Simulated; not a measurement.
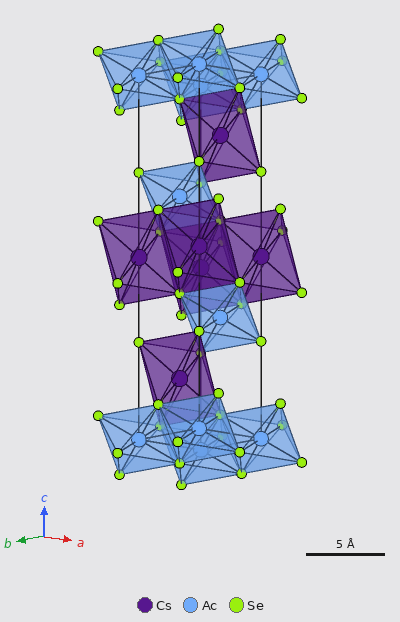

Fig. 1: The starting structure (polyhedral view of the cell 3 times as large as that of the calculation, set on its symmetry axes, seen at an oblique angle; polyhedra are completed across the faces of the cell).

## CsAcSe₂: geometry relaxation (part 1 of 2)

CsAcSe₂ (R-3m, 4 atoms in the cell), computed with DFT PBEsol, scalar-relativistic, plane waves, PAW, no spin polarisation.

The structure was built on a prototype by a generator; it need not be a known phase. It belongs to a series of runs on one base structure; here: volume 37.336 Å³/atom.

Input:
```yaml
crystal:
  lattice:
    - [2.284456687, 1.3189316832, 8.2610815717]
    - [-2.284456687, 1.3189316832, 8.2610815717]
    - [0.0, -2.6378633664, 8.2610815717]
  atoms:
    - { symbol: Cs, position: [0.5, 0.5, 0.5] }
    - { symbol: Ac, position: [0.0, 0.0, 0.0] }
    - { symbol: Se, position: [0.2670646524, 0.2670646524, 0.2670646524] }
    - { symbol: Se, position: [0.7329353476, 0.7329353476, 0.7329353476] }
basis:
  ecutwfc: 600
  ecutrho_ratio: 5
kpoints:
  mp_grid: { grid: [6, 6, 6] }
hamiltonian:
  xc: pbesol
scf:
  occupations: { method: gaussian, width: 0.05 }
output:
  forces: true
  stress: true
  eigenvalues: true
relax:
  f_tol: 0.01
  max_steps: 40
  cell: { stress_tol: 0.1, fix: [volume] }
```

Run on 4 threads of an x86-64 CPU, shared host.

Launched with:
```bash
dft run input.yaml --threads 4 --pin off --max-ram 4096MiB --backend cpu --events-out ev --progress --plain --runs-dir out
```

The program's output:
```
basis.fft_grid_basis auto: the FFT boxes are laid along the combinations [[1, 0, -1], [0, 1, -1], [0, 0, 1]] of the cell's own vectors, 4.569, 4.569 and 8.672 Å long. The dense box has 45×45×80 points. Along the cell's own vectors, as sized, it would have 80×80×80, 3.16 times as many. Of the 12 symmetry operations that the crystal satisfies within crystal.symmetry.tolerance (time reversal apart; of a slab, those that keep its plane) the dense box along the cell's own vectors carries 12, and the one as laid loses 8 of those. basis.fft_grid_basis: typed keeps the cell's own vectors: state it where this run's energies or levels are differenced outside the engine with another run's, or held beside a run that keeps those vectors.
Engine: dft, x86_64-unknown-linux-gnu
Pseudopotentials: kind: paw
Pseudopotential: Cs, paw, valence charge 9, recommended cutoff 420 eV (normal), Cs.paw
Pseudopotential: Ac, paw, valence charge 21, recommended cutoff 590 eV (normal), Ac.paw
Pseudopotential: Se, paw, valence charge 16, recommended cutoff 420 eV (normal), Se.paw
Functional definition: PBEsol
  exchange = pbesol_x
  correlation = pbesol_c
Crystal: 4 atoms, lattice volume = 149.346 Å³
Basis set: ecut = 600 eV, 4965 PW (Γ), FFT grids on a1−a3, a2−a3, a3, exchange–correlation on 90×90×160 points (8 copies of the dense FFT grid, shifted against one another)
Bands: 38, of which v1, the nominal top of the filled ones, is band 31 counted from 1 (30 counted from 0)
Symmetry: 12 space group operations
Space group: R-3m (ITA 166), of the structure as read, at distance tolerance 5.3e-5 Å
k-points: 32 of 216
Non-local potential: Cs, projectors of the file, l = 0: 3, l = 1: 2, l = 2: 2, l = 3: 2
Non-local potential: Ac, projectors of the file, l = 0: 3, l = 1: 3, l = 2: 3, l = 3: 3
Non-local potential: Se, projectors of the file, l = 0: 2, l = 1: 2, l = 2: 3, l = 3: 1
PAW form: soft (Blöchl's): semilocal exchange-correlation on the pseudo side does not see the compensation charge
PAW frozen core: Cs, regenerated for the run's functional, and the local potential with it (the file was generated under x = pbe(κ = 0.804, μ = 0.2195149727645171), c = pbe(β = 0.06672455060314922))
PAW frozen core: Ac, regenerated for the run's functional, and the local potential with it (the file was generated under x = pbe(κ = 0.804, μ = 0.2195149727645171), c = pbe(β = 0.06672455060314922))
PAW frozen core: Se, regenerated for the run's functional, and the local potential with it (the file was generated under x = pbe(κ = 0.804, μ = 0.2195149727645171), c = pbe(β = 0.06672455060314922))
PAW one-centre angular grid: Cs, 194 points (default); XC on 64 Gauss nodes
PAW one-centre angular grid: Ac, 590 points (default); XC on 64 Gauss nodes
PAW one-centre angular grid: Se, 590 points (default); XC on 64 Gauss nodes
Initial density: superposition of atomic densities (chi_scale 0.1, normalization cell, long waves kept (reshape's long-wave potential 0.05 eV rms))
Initial wavefunctions: pseudopotential atomic-orbital guess
Functional: x = pbesol(κ = 0.804, μ = 0.12345679012345678), c = pbesol(β = 0.046)
SCF iter   1: F=—  HF=-32302.944710 eV  |F-HF|=—  |Δ(HF+E_count)|=         —  Δρ=5.67e-2  dr2=9.78e0  ethr=3.10e-3  ⟨swp⟩=17.4  Hψ=7954  notcnv=0  defer=4
preconditioner: auto → Resta (q_TF=auto, 2.356 Å⁻¹)  ε∞=4.3  [insulator: Δε(μ)=1.210 eV  Ē_g=7.879 eV  σ=0.050 eV  W_gap=1.00  n_scr=30 (ndim 8)  ℏωp=14.3 eV  f_vac=0.017  D(μ)=0.00/eV (n_scr^D=0)  ε∞_Penn≈4.3]
SCF iter   2: F=—  HF=-32300.144288 eV  |F-HF|=—  |Δ(HF+E_count)|=    2.80e0  Δρ=2.12e-2  dr2=8.45e-1  ethr=3.10e-3  ⟨swp⟩=4.7  Hψ=3186  notcnv=0  defer=73
SCF iter   3: F=—  HF=-32299.764707 eV  |F-HF|=—  |Δ(HF+E_count)|=   3.80e-1  Δρ=9.96e-3  dr2=1.54e-1  ethr=1.36e-3  ⟨swp⟩=4.7  Hψ=2414  notcnv=0  defer=74
SCF iter   4: F=—  HF=-32299.715509 eV  |F-HF|=—  |Δ(HF+E_count)|=   4.92e-2  Δρ=2.49e-3  dr2=1.52e-2  ethr=2.49e-4  ⟨swp⟩=4.9  Hψ=2581  notcnv=0  defer=75
SCF iter   5: F=—  HF=-32299.717176 eV  |F-HF|=—  |Δ(HF+E_count)|=   1.67e-3  Δρ=8.32e-4  dr2=1.61e-3  ethr=2.45e-5  ⟨swp⟩=2.9  Hψ=2154  notcnv=0  defer=75
SCF iter   6: F=—  HF=-32299.718464 eV  |F-HF|=—  |Δ(HF+E_count)|=   1.29e-3  Δρ=2.15e-4  dr2=1.34e-4  ethr=2.59e-6  ⟨swp⟩=3.0  Hψ=2047  notcnv=0  defer=75
SCF iter   7: F=—  HF=-32299.718641 eV  |F-HF|=—  |Δ(HF+E_count)|=   1.77e-4  Δρ=5.52e-5  dr2=9.86e-6  ethr=2.16e-7  ⟨swp⟩=2.7  Hψ=1840  notcnv=0  defer=75
SCF iter   8: F=—  HF=-32299.718747 eV  |F-HF|=—  |Δ(HF+E_count)|=   1.06e-4  Δρ=1.74e-5  dr2=7.87e-7  ethr=1.59e-8  ⟨swp⟩=2.0  Hψ=1626  notcnv=0  defer=75
SCF iter   9: F=-32299.718748 eV  HF=-32299.718748 eV  |F-HF|=2.70e-8  |Δ(HF+E_count)|=   1.01e-6  Δρ=4.01e-6  dr2=4.18e-8  ethr=1.61e-10  ⟨swp⟩=19.0  Hψ=8160  notcnv=0
SCF 1 converged in 9 iterations: F = -32299.718748 eV  dr2 = 4.18e-8
  greatest PAW one-centre occupation: 1.000 electrons in one spin orbital (limit 2), on the Se atom at site 3 (counted from 0), in its partial waves of l = 2
relax step   1: F+E_penalty+E_count = -32299.71874841 eV  Δ(F+E_penalty+E_count) = +0.000e0 eV  max|allowed force component| = 2.178e-2 eV/Å  Δτ_max = 0.0000 Å  P = -0.025 GPa  Ω = 149.346 Å³  fix = [volume]  reactions: volume -0.025 GPa  (9 SCF iters, dr2 threshold 1.00e-7 eV, accepted)
Initial density: handed on by an earlier stage of this run
Initial wavefunctions: those handed on with the density
iter 1 solved again at ethr=5.97e-7 eV; its pass at ethr=3.10e-3 eV (dr2=3.70e-4 eV) is discarded
SCF iter   1: F=—  HF=-32299.718847 eV  |F-HF|=—  |Δ(HF+E_count)|=         —  Δρ=5.58e-4  dr2=3.68e-4  ethr=5.97e-7  ⟨swp⟩=2.0  Hψ=5804  notcnv=0
preconditioner: auto → Resta (q_TF=auto, 2.356 Å⁻¹)  ε∞=3.1  [insulator: Δε(μ)=2.267 eV  Ē_g=11.140 eV  σ=0.050 eV  W_gap=1.00  n_scr=30 (ndim 8)  ℏωp=16.1 eV  f_vac=0.083  D(μ)=0.00/eV (n_scr^D=0)  ε∞_Penn≈3.1]
SCF iter   2: F=—  HF=-32299.718719 eV  |F-HF|=—  |Δ(HF+E_count)|=   1.28e-4  Δρ=2.23e-4  dr2=4.47e-5  ethr=5.93e-7  ⟨swp⟩=2.0  Hψ=1556  notcnv=0
SCF iter   3: F=—  HF=-32299.718700 eV  |F-HF|=—  |Δ(HF+E_count)|=   1.84e-5  Δρ=3.30e-5  dr2=1.30e-6  ethr=7.20e-8  ⟨swp⟩=2.0  Hψ=2048  notcnv=0
SCF iter   4: F=—  HF=-32299.718805 eV  |F-HF|=—  |Δ(HF+E_count)|=   1.05e-4  Δρ=1.09e-5  dr2=1.38e-7  ethr=2.10e-9  ⟨swp⟩=2.0  Hψ=2048  notcnv=0
SCF iter   5: F=-32299.718805 eV  HF=-32299.718805 eV  |F-HF|=2.80e-8  |Δ(HF+E_count)|=   1.08e-7  Δρ=2.81e-6  dr2=1.64e-8  ethr=4.78e-11  ⟨swp⟩=8.4  Hψ=5819  notcnv=0
SCF 2 converged in 5 iterations: F = -32299.718805 eV  dr2 = 1.64e-8
relax step   2: F+E_penalty+E_count = -32299.71880543 eV  Δ(F+E_penalty+E_count) = -5.702e-5 eV  max|allowed force component| = 1.195e-2 eV/Å  Δτ_max = 0.0061 Å  P = +0.030 GPa  Ω = 149.346 Å³  energy of the carried Pulay correction = +1.005e-18 eV  fix = [volume]  reactions: volume +0.030 GPa  (5 SCF iters, dr2 threshold 2.96e-8 eV, accepted)
iter 1 solved again at ethr=8.08e-8 eV; its pass at ethr=3.10e-3 eV (dr2=5.01e-5 eV) is discarded
SCF iter   1: F=—  HF=-32299.718756 eV  |F-HF|=—  |Δ(HF+E_count)|=         —  Δρ=2.04e-4  dr2=5.04e-5  ethr=8.08e-8  ⟨swp⟩=2.0  Hψ=6730  notcnv=0
preconditioner: auto → Resta (q_TF=auto, 2.356 Å⁻¹)  ε∞=3.1  [insulator: Δε(μ)=2.266 eV  Ē_g=11.140 eV  σ=0.050 eV  W_gap=1.00  n_scr=30 (ndim 8)  ℏωp=16.1 eV  f_vac=0.083  D(μ)=0.00/eV (n_scr^D=0)  ε∞_Penn≈3.1]
SCF iter   2: F=—  HF=-32299.718735 eV  |F-HF|=—  |Δ(HF+E_count)|=   2.12e-5  Δρ=7.99e-5  dr2=5.70e-6  ethr=8.08e-8  ⟨swp⟩=2.0  Hψ=1563  notcnv=0
SCF iter   3: F=—  HF=-32299.718834 eV  |F-HF|=—  |Δ(HF+E_count)|=   9.86e-5  Δρ=1.38e-5  dr2=2.07e-7  ethr=9.20e-9  ⟨swp⟩=2.0  Hψ=2048  notcnv=0
SCF iter   4: F=—  HF=-32299.718834 eV  |F-HF|=—  |Δ(HF+E_count)|=   1.77e-7  Δρ=4.34e-6  dr2=2.12e-8  ethr=3.34e-10  ⟨swp⟩=2.0  Hψ=2048  notcnv=0
SCF iter   5: F=-32299.718834 eV  HF=-32299.718834 eV  |F-HF|=1.45e-9  |Δ(HF+E_count)|=   1.15e-8  Δρ=7.56e-7  dr2=1.33e-9  ethr=1.44e-11  ⟨swp⟩=6.6  Hψ=4741  notcnv=0
SCF 3 converged in 5 iterations: F = -32299.718834 eV  dr2 = 1.33e-9
relax step   3: F+E_penalty+E_count = -32299.71883386 eV  Δ(F+E_penalty+E_count) = -2.843e-5 eV  max|allowed force component| = 8.042e-5 eV/Å  Δτ_max = 0.0022 Å  P = +0.011 GPa  Ω = 149.346 Å³  fix = [volume]  reactions: volume +0.011 GPa  (5 SCF iters, dr2 threshold 8.92e-9 eV, accepted)
Initial wavefunctions: pseudopotential atomic-orbital guess (no wavefunctions were taken with the density)
iter 1 solved again at ethr=3.55e-8 eV; its pass at ethr=3.10e-3 eV (dr2=2.20e-5 eV) is discarded
SCF iter   1: F=—  HF=-32299.718734 eV  |F-HF|=—  |Δ(HF+E_count)|=         —  Δρ=7.53e-7  dr2=7.37e-10  ethr=3.55e-8  ⟨swp⟩=4.8  Hψ=10858  notcnv=0
eigensolver tolerance schedule: the retry pair's looser diagonalisation over-reported the residual by 29850.09 of it (diagonalisation noise at 0.52 of the residual, at the tolerance the schedule requests for it); recorded, not acted on — ethr = c·dr2/N_el stays at c = 1.0e-1
preconditioner: auto → Resta (q_TF=auto, 2.356 Å⁻¹)  ε∞=3.1  [insulator: Δε(μ)=2.265 eV  Ē_g=11.140 eV  σ=0.050 eV  W_gap=1.00  n_scr=30 (ndim 8)  ℏωp=16.1 eV  f_vac=0.083  D(μ)=0.00/eV (n_scr^D=0)  ε∞_Penn≈3.1]
SCF iter   2: F=—  HF=-32299.718834 eV  |F-HF|=—  |Δ(HF+E_count)|=   1.00e-4  Δρ=4.52e-7  dr2=5.82e-10  ethr=1.19e-12  ⟨swp⟩=4.6  Hψ=3704  notcnv=0
SCF iter   3: F=-32299.718834 eV  HF=-32299.718834 eV  |F-HF|=6.91e-11  |Δ(HF+E_count)|=  5.82e-11  Δρ=2.33e-7  dr2=9.28e-11  ethr=1.00e-12  ⟨swp⟩=8.2  Hψ=6954  notcnv=0
SCF 4 converged in 3 iterations: F = -32299.718834 eV  dr2 = 9.28e-11
relax step   4: F+E_penalty+E_count = -32299.71883386 eV  Δ(F+E_penalty+E_count) = -9.713e-10 eV  max|allowed force component| = 8.299e-5 eV/Å  Δτ_max = 0.0000 Å  P = +0.011 GPa  Ω = 149.346 Å³  fix = [volume]  reactions: volume +0.011 GPa  stress off target by 2.85e-3 GPa on what of the cell is left free  SCF on the basis re-selected at this cell (its energy is not comparable with the rows above)  (3 SCF iters)
```

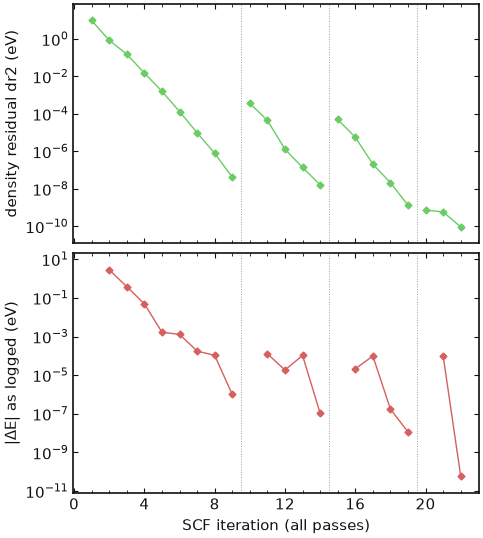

Fig. 2: Convergence of the self-consistent field: density residual dr2 and size of the energy change against the SCF iteration. The dotted lines part the SCF passes of the relaxation: geometry steps, rejected trials and re-solves on a re-selected basis. The passes take 9, 5, 5 and 3 iterations.

A run of the PBEsol fixed-volume relaxation behind this (4 atoms in its input) took 15 s on 4 threads (processor not recorded). The program was a development build.
